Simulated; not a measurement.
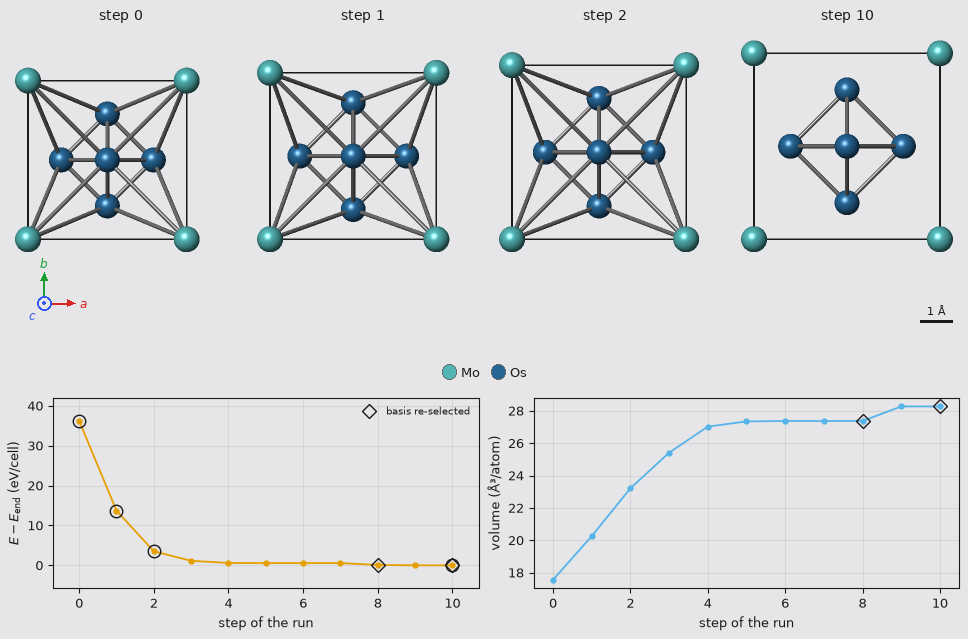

Frames of a relaxation of crystalline MoOs6 (a generated structure, set up in Pm-3m) (coarse preliminary run), marked on the history of the run. Style: ball-and-stick. Shown: the cell of the calculation, along the c axis.

These are results of DFT PBE, scalar-relativistic, plane waves, PAW, not measurements. Settings: plane-wave cutoff 420 eV; k-point mesh 4 × 4 × 4; occupations gaussian; smearing width 0.1 eV; no spin polarisation; cell and atoms relaxed; force threshold 0.04 eV/Å; at most 70 steps.

Describe the path.

The energy falls by 36.219 eV per cell of the calculation in 8 accepted moves (10 points after the start). Largest force component: 35 eV/Å at the start, 0.025 eV/Å at the end. Pressure: 208.51 GPa at the start and 0.25 GPa at the end. The SCF was repeated twice at an unchanged geometry on a basis and grid sized afresh for the cell, which shifted the energy by 0.485 eV per cell of the calculation at most. The largest moves relative to the cell, 0.078 Å, are those of Os atoms. Mo stays in place. Cell: a = b = c 4.972 → 5.827 Å (+17.2 %). Volume +61.0 %. Some distances before and after: Mo–Os 3.668 → 4.277 Å, Os–Os 2.039 → 2.500 Å, Os–Os 2.088 → 2.292 Å. The space group stays Pm-3m (No. 221). Cost: 2.6 min on 1 thread of Intel(R) Xeon(R) Processor @ 2.50GHz (Skylake/Cascade Lake) (shared host), peak memory 0.5 GiB. Energy changes below include the shifts from bases selected anew. From step 0 to 1: Os atoms move most (0.16 Å), volume +15.3 %, energy −22.508 eV per cell of the calculation. From step 1 to 2: Os atoms move most (0.07 Å), volume +14.6 %, energy −10.189 eV per cell of the calculation. From step 2 to 10: Os atoms move most (0.03 Å), volume +21.8 %, energy −3.522 eV per cell of the calculation.

```json
{"step": "0", "E − E(0), meV/atom": "0.00", "largest force component, eV/Å": "35.3640", "pressure, GPa": "208.51", "volume, Å³/atom": "17.561", "note": ""}
{"step": "1", "E − E(0), meV/atom": "-3215.41", "largest force component, eV/Å": "15.2336", "pressure, GPa": "87.78", "volume, Å³/atom": "20.255", "note": ""}
{"step": "2", "E − E(0), meV/atom": "-4670.93", "largest force component, eV/Å": "1.0206", "pressure, GPa": "35.99", "volume, Å³/atom": "23.212", "note": ""}
{"step": "3", "E − E(0), meV/atom": "-5010.26", "largest force component, eV/Å": "0.1548", "pressure, GPa": "14.10", "volume, Å³/atom": "25.410", "note": ""}
{"step": "4", "E − E(0), meV/atom": "-5089.82", "largest force component, eV/Å": "0.0927", "pressure, GPa": "2.16", "volume, Å³/atom": "27.022", "note": ""}
{"step": "5", "E − E(0), meV/atom": "-5092.07", "largest force component, eV/Å": "0.0776", "pressure, GPa": "0.09", "volume, Å³/atom": "27.343", "note": ""}
{"step": "6", "E − E(0), meV/atom": "-5092.09", "largest force component, eV/Å": "0.0534", "pressure, GPa": "-0.04", "volume, Å³/atom": "27.368", "note": ""}
{"step": "7", "E − E(0), meV/atom": "-5092.10", "largest force component, eV/Å": "0.0007", "pressure, GPa": "-0.01", "volume, Å³/atom": "27.369", "note": ""}
{"step": "8", "E − E(0), meV/atom": "-5161.37", "largest force component, eV/Å": "0.0183", "pressure, GPa": "4.36", "volume, Å³/atom": "27.369", "note": "same geometry, new basis"}
{"step": "9", "E − E(0), meV/atom": "-5173.87", "largest force component, eV/Å": "0.0250", "pressure, GPa": "0.27", "volume, Å³/atom": "28.270", "note": ""}
{"step": "10", "E − E(0), meV/atom": "-5174.07", "largest force component, eV/Å": "0.0250", "pressure, GPa": "0.25", "volume, Å³/atom": "28.270", "note": "same geometry, new basis"}
```
